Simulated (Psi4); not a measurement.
# Run report: C2H5O, single-point calculation

C2H5O, multiplicity 2, computed with B2PLYP/aug-cc-pVDZ, UKS (Psi4 1.11).

The geometry comes from this level: PBE0-D4/def2-TZVP.

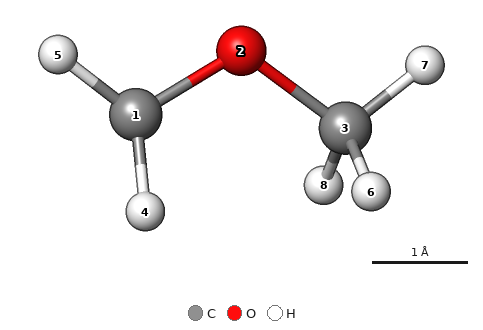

Fig. 1: The structure (ball-and-stick view, seen at a tilt; atoms are numbered from 1 in the order of the input).

## Results in brief

```csv
quantity,value
outcome,converged
total energy,−154.225962 hartree
SCF energy,−154.069626 hartree
basis functions,114
⟨S²⟩,0.756
hardware,"1 thread of Intel Xeon @ 2.50GHz (Skylake/Cascade Lake), 16 GiB of memory available, shared host"
wall time,81 s
peak memory,0.68 GiB
```

## Input file (job.inp)
```
memory 1.6 GB

molecule {
  0 2
  C     -0.586500     0.912900    -0.728600
  O      0.587900     0.317800    -0.452300
  C      0.505300    -0.758100     0.453600
  H     -1.396600     0.822300    -0.011300
  H     -0.505100     1.765500    -1.387400
  H      0.073100    -0.432300     1.407000
  H      1.519500    -1.117200     0.622000
  H     -0.105500    -1.568000     0.041200
  symmetry c1
  no_reorient
  no_com
}

set globals {
  reference            uks
  puream               true
  e_convergence        1e-09
  d_convergence        1e-08
  scf_type             pk
  dft_radial_points    99
  dft_spherical_points 590
  num_frozen_docc      3
  maxiter              200
}

e, wfn = energy("b2plyp/aug-cc-pVDZ", return_wfn=True)
```

Launched with:
```bash
psi4 job.inp job.out -n 1
```

## Log
```
Psi4 1.11 release

   => Loading Basis Set <=

    Name: AUG-CC-PVDZ
    Role: ORBITAL
    Keyword: BASIS

         ---------------------------------------------------------
                                   SCF
                              UKS Reference
                        1 Threads,   1525 MiB Core
         ---------------------------------------------------------

  ==> Geometry <==

    Molecular point group: c1
    Full point group: C1

    Geometry (in Angstrom), charge = 0, multiplicity = 2:

       Center              X                  Y                   Z               Mass
    ------------   -----------------  -----------------  -----------------  -----------------
         C           -0.586500000000     0.912900000000    -0.728600000000    12.000000000000
         O            0.587900000000     0.317800000000    -0.452300000000    15.994914619570
         C            0.505300000000    -0.758100000000     0.453600000000    12.000000000000
         H           -1.396600000000     0.822300000000    -0.011300000000     1.007825032230
         H           -0.505100000000     1.765500000000    -1.387400000000     1.007825032230
         H            0.073100000000    -0.432300000000     1.407000000000     1.007825032230
         H            1.519500000000    -1.117200000000     0.622000000000     1.007825032230
         H           -0.105500000000    -1.568000000000     0.041200000000     1.007825032230

  Running in c1 symmetry.

  Rotational constants: A =      1.18947  B =      0.35446  C =      0.28946 [cm^-1]
  Rotational constants: A =  35659.55159  B =  10626.57427  C =   8677.76899 [MHz]
  Nuclear repulsion =   77.767758162902197

  Charge       = 0
  Multiplicity = 2
  Electrons    = 25
  Nalpha       = 13
  Nbeta        = 12

  ==> Algorithm <==

  SCF Algorithm Type is PK.
  DIIS enabled.
  MOM disabled.
  Fractional occupation disabled.
  Guess Type is SAD.
  Energy threshold   = 1.00e-09
  Density threshold  = 1.00e-08
  Integral threshold = 1.00e-12

  ==> Primary Basis <==

  Basis Set: AUG-CC-PVDZ
    Blend: AUG-CC-PVDZ
    Number of shells: 52
    Number of basis functions: 114
    Number of Cartesian functions: 120
    Spherical Harmonics?: true
    Max angular momentum: 2

  ==> DFT Potential <==

   => LibXC <=

    Version 7.1.2

   => Composite Functional: B2PLYP <=

    B2PLYP Double Hybrid Exchange-Correlation Functional

    Deriv               =              1
    GGA                 =           TRUE
    Meta                =          FALSE

    Exchange Hybrid     =           TRUE
    MP2 Hybrid          =           TRUE

   => Exchange Functionals <=

    0.4700     XC_GGA_X_B88

   => Exact (HF) Exchange <=

    0.5300               HF

   => Correlation Functionals <=

    0.7300     XC_GGA_C_LYP

   => MP2 Correlation <=

    0.2700       MP2

   => LibXC Density Thresholds  <==

    XC_GGA_C_LYP:  1.00E-14
    XC_GGA_X_B88:  1.00E-15

   => Molecular Quadrature <=

    Radial Scheme          =       TREUTLER
    Pruning Scheme         =           NONE
    Nuclear Scheme         =       TREUTLER

    Blocking Scheme        =         OCTREE
    BS radius alpha        =              1
    Pruning alpha          =              1
    Radial Points          =             99
    Spherical Points       =            590
    Total Points           =         447648
    Total Blocks           =           3227
    Max Points             =            256
    Max Functions          =            114
    Weights Tolerance      =       1.00E-15

  ==> Integral Setup <==

  Using in-core PK algorithm.
   Calculation information:
      Number of atoms:                   8
      Number of AO shells:              52
      Number of primitives:            110
      Number of atomic orbitals:       120
      Number of basis functions:       114

      Integral cutoff                 1.00e-12
      Number of threads:                 1

  Performing in-core PK
  Using 42974580 doubles for integral storage.
  We computed 950027 shell quartets total.
  Whereas there are 950131 unique shell quartets.

  ==> DiskJK: Disk-Based J/K Matrices <==

    J tasked:                  Yes
    K tasked:                  Yes
    wK tasked:                  No
    Memory [MiB]:             1029
    Schwarz Cutoff:          1E-12

  Cached 7.7% of DFT collocation blocks in 0.107 [GiB].

  Minimum eigenvalue in the overlap matrix is 3.1683337782E-04.
  Reciprocal condition number of the overlap matrix is 2.9325506607E-05.
    Using symmetric orthogonalization.

  ==> Pre-Iterations <==

  SCF Guess: Superposition of Atomic Densities via on-the-fly atomic UHF (no occupation information).

   -------------------------
    Irrep   Nso     Nmo
   -------------------------
     A        114     114
   -------------------------
    Total     114     114
   -------------------------

  ==> Iterations <==

                        Total Energy        Delta E     RMS |[F,P]|

   @UKS iter SAD:  -153.40634696394130   -1.53406e+02   0.00000e+00
   @UKS iter   1:  -153.94313252181107   -5.36786e-01   4.21510e-03 DIIS/ADIIS
   @UKS iter   2:  -154.00054431959219   -5.74118e-02   3.30184e-03 DIIS/ADIIS
   @UKS iter   3:  -154.06738722550949   -6.68429e-02   6.45189e-04 DIIS/ADIIS
   @UKS iter   4:  -154.06928293408785   -1.89571e-03   1.83110e-04 DIIS/ADIIS
   @UKS iter   5:  -154.06957395592653   -2.91022e-04   5.01336e-05 DIIS
   @UKS iter   6:  -154.06961388989589   -3.99340e-05   1.92146e-05 DIIS
   @UKS iter   7:  -154.06962495215097   -1.10623e-05   6.73571e-06 DIIS
   @UKS iter   8:  -154.06962574178885   -7.89638e-07   2.80625e-06 DIIS
   @UKS iter   9:  -154.06962583625207   -9.44632e-08   8.86677e-07 DIIS
   @UKS iter  10:  -154.06962584798271   -1.17306e-08   2.52841e-07 DIIS
   @UKS iter  11:  -154.06962584930605   -1.32334e-09   6.43809e-08 DIIS
   @UKS iter  12:  -154.06962584940177   -9.57243e-11   1.60397e-08 DIIS
   @UKS iter  13:  -154.06962584940689   -5.11591e-12   5.35530e-09 DIIS
  Energy and wave function converged.

  ==> Post-Iterations <==

   Electrons on quadrature grid:
      Nalpha   =   12.9999999785 ; deviation = -2.148e-08
      Nbeta    =   11.9999999509 ; deviation = -4.908e-08
      Ntotal   =   24.9999999294 ; deviation = -7.056e-08

   @Spin Contamination Metric:   6.269100088E-03
   @S^2 Expected:                7.500000000E-01
   @S^2 Observed:                7.562691001E-01
   @S   Expected:                5.000000000E-01
   @S   Observed:                5.000000000E-01

    Orbital Energies [Eh]
    ---------------------

    Alpha Occupied:

       1A    -19.775849     2A    -10.678556     3A    -10.668688
       4A     -1.222625     5A     -0.841828     6A     -0.731967
       7A     -0.575794     8A     -0.569530     9A     -0.554355
      10A     -0.460942    11A     -0.425667    12A     -0.406146
      13A     -0.237267

    Alpha Virtual:

      14A      0.013074    15A      0.029771    16A      0.036847
      17A      0.042963    18A      0.058691    19A      0.070329
      20A      0.099236    21A      0.111025    22A      0.119571
      23A      0.129718    24A      0.133651    25A      0.144757
      26A      0.161516    27A      0.181442    28A      0.199811
      29A      0.206679    30A      0.229074    31A      0.236975
      32A      0.247876    33A      0.269785    34A      0.294737
      35A      0.314922    36A      0.329508    37A      0.347758
      38A      0.360981    39A      0.381388    40A      0.395494
      41A      0.409383    42A      0.416348    43A      0.421415
      44A      0.453281    45A      0.468733    46A      0.486583
      47A      0.512327    48A      0.519120    49A      0.521429
      50A      0.529625    51A      0.549088    52A      0.560906
      53A      0.572680    54A      0.579116    55A      0.594092
      56A      0.604950    57A      0.639330    58A      0.657570
      59A      0.682711    60A      0.699230    61A      0.713656
      62A      0.727352    63A      0.787600    64A      0.882358
      65A      0.907209    66A      0.909215    67A      0.962391
      68A      0.990224    69A      1.044251    70A      1.086932
      71A      1.112320    72A      1.158106    73A      1.231694
      74A      1.319938    75A      1.339581    76A      1.431727
      77A      1.461732    78A      1.498662    79A      1.539957
      80A      1.573873    81A      1.601827    82A      1.631580
      83A      1.677415    84A      1.721119    85A      1.733628
      86A      1.754284    87A      1.785274    88A      1.828047
      89A      1.852003    90A      1.974320    91A      1.986920
      92A      2.027518    93A      2.033838    94A      2.072322
      95A      2.099582    96A      2.134091    97A      2.184764
      98A      2.280493    99A      2.364552   100A      2.371028
     101A      2.483044   102A      2.511212   103A      2.531571
     104A      2.659519   105A      2.724688   106A      2.776918
     107A      2.866436   108A      2.908412   109A      3.117860
     110A      3.514614   111A      3.553004   112A      3.604402
     113A      3.782562   114A      3.785590

    Beta Occupied:

       1A    -19.769676     2A    -10.678801     3A    -10.652516
       4A     -1.207126     5A     -0.829228     6A     -0.701728
       7A     -0.569102     8A     -0.558089     9A     -0.531732
      10A     -0.456215    11A     -0.406000    12A     -0.377085

    Beta Virtual:

      13A      0.012741    14A      0.016129    15A      0.030245
      16A      0.036602    17A      0.051780    18A      0.058422
      19A      0.071056    20A      0.110533    21A      0.118320
      22A      0.124181    23A      0.131289    24A      0.134717
      25A      0.146819    26A      0.165221    27A      0.183438
      28A      0.205888    29A      0.211146    30A      0.234316
      31A      0.241093    32A      0.249710    33A      0.275621
      34A      0.298329    35A      0.317159    36A      0.330073
      37A      0.349201    38A      0.363671    39A      0.386411
      40A      0.400180    41A      0.415244    42A      0.418484
      43A      0.426354    44A      0.456995    45A      0.470974
      46A      0.499192    47A      0.516799    48A      0.522507
      49A      0.528358    50A      0.537398    51A      0.550988
      52A      0.567885    53A      0.574395    54A      0.583772
      55A      0.600382    56A      0.609503    57A      0.641559
      58A      0.659867    59A      0.690842    60A      0.704175
      61A      0.716429    62A      0.733504    63A      0.819895
      64A      0.884117    65A      0.911956    66A      0.921253
      67A      0.965373    68A      0.992190    69A      1.049284
      70A      1.092226    71A      1.117306    72A      1.165196
      73A      1.241671    74A      1.323801    75A      1.346221
      76A      1.434780    77A      1.476660    78A      1.507018
      79A      1.554854    80A      1.589319    81A      1.610225
      82A      1.636132    83A      1.687438    84A      1.723223
      85A      1.743462    86A      1.769333    87A      1.800874
      88A      1.831131    89A      1.858031    90A      1.982341
      91A      1.988678    92A      2.036392    93A      2.039935
      94A      2.075186    95A      2.111705    96A      2.143799
      97A      2.200158    98A      2.285220    99A      2.368781
     100A      2.375555   101A      2.485117   102A      2.515203
     103A      2.535689   104A      2.662627   105A      2.725847
     106A      2.781206   107A      2.868734   108A      2.914161
     109A      3.122128   110A      3.528266   111A      3.564401
     112A      3.618699   113A      3.786907   114A      3.793557

    Final Occupation by Irrep:
              A
    DOCC [    12 ]
    SOCC [     1 ]
    NA   [    13 ]
    NB   [    12 ]

  @UKS Final Energy:  -154.06962584940689

   => Energetics <=

    Nuclear Repulsion Energy =             77.7677581629021972
    One-Electron Energy =                -362.4622220411828266
    Two-Electron Energy =                 140.8105300325629514
    DFT Exchange-Correlation Energy =     -10.1856920036891871
    Empirical Dispersion Energy =           0.0000000000000000
    VV10 Nonlocal Energy =                  0.0000000000000000
    Total Energy =                       -154.0696258494068900

  UHF NO Occupations:
  HONO-2 :   11  A 1.9990531
  HONO-1 :   12  A 1.9982789
  HONO-0 :   13  A 1.0000000
  LUNO+0 :   14  A 0.0017211
  LUNO+1 :   15  A 0.0009469
  LUNO+2 :   16  A 0.0002751
  LUNO+3 :   17  A 0.0001271

Computation Completed

Properties will be evaluated at   0.000000,   0.000000,   0.000000 [a0]

Properties computed using the SCF density matrix

 Multipole Moments:

 ------------------------------------------------------------------------------------
     Multipole            Electronic (a.u.)      Nuclear  (a.u.)        Total (a.u.)
 ------------------------------------------------------------------------------------

 L = 1.  Multiply by 2.5417464519 to convert [e a0] to [Debye]
 Dipole X            :         -7.3644125            7.1836049           -0.1808077
 Dipole Y            :         -5.8124403            5.5586294           -0.2538109
 Dipole Z            :          9.1182883           -8.6868820            0.4314063
 Magnitude           :                                                    0.5321868

 ------------------------------------------------------------------------------------

	total time  =         78 seconds =       1.30 minutes

   => Loading Basis Set <=

    Name: (AUG-CC-PVDZ AUX)
    Role: RIFIT
    Keyword: DF_BASIS_MP2

	 --------------------------------------------------------
	                          DF-MP2
	      2nd-Order Density-Fitted Moller-Plesset Theory
	              UMP2 Wavefunction,   1 Threads

	 --------------------------------------------------------

	 --------------------------------------------------------
	                 NBF =   114, NAUX =   331
	 --------------------------------------------------------
	   CLASS    FOCC     OCC    AOCC    AVIR     VIR    FVIR
	   ALPHA       3      13      10     101     101       0
	    BETA       3      12       9     102     102       0
	 --------------------------------------------------------

	-----------------------------------------------------------
	 ==================> DF-MP2 Energies <====================
	-----------------------------------------------------------
	 Reference Energy          =    -154.0696258494068900 [Eh]
	 Singles Energy            =      -0.0000000000000000 [Eh]
	 Same-Spin Energy          =      -0.1417310557116186 [Eh]
	 Opposite-Spin Energy      =      -0.4372926975354106 [Eh]
	 Correlation Energy        =      -0.5790237532470293 [Eh]
	 Total Energy              =    -154.6486496026539328 [Eh]
	-----------------------------------------------------------
	 ================> DF-SCS-MP2 Energies <==================
	-----------------------------------------------------------
	 SCS Same-Spin Scale       =       0.3333333333333333 [-]
	 SCS Opposite-Spin Scale   =       1.2000000000000000 [-]
	 SCS Same-Spin Energy      =      -0.0472436852372062 [Eh]
	 SCS Opposite-Spin Energy  =      -0.5247512370424927 [Eh]
	 SCS Correlation Energy    =      -0.5719949222796989 [Eh]
	 SCS Total Energy          =    -154.6416207716865756 [Eh]
	-----------------------------------------------------------

    B2PLYP Energy Summary
    ---------------------
    DFT Reference Energy                  =  -154.0696258494068900
    Scaled MP2 Correlation                =    -0.1563364133766979
    @Final double-hybrid DFT total energy =  -154.2259622627835824

	total time  =          1 seconds =       0.02 minutes

    Psi4 run time: 0:01:19.16
```
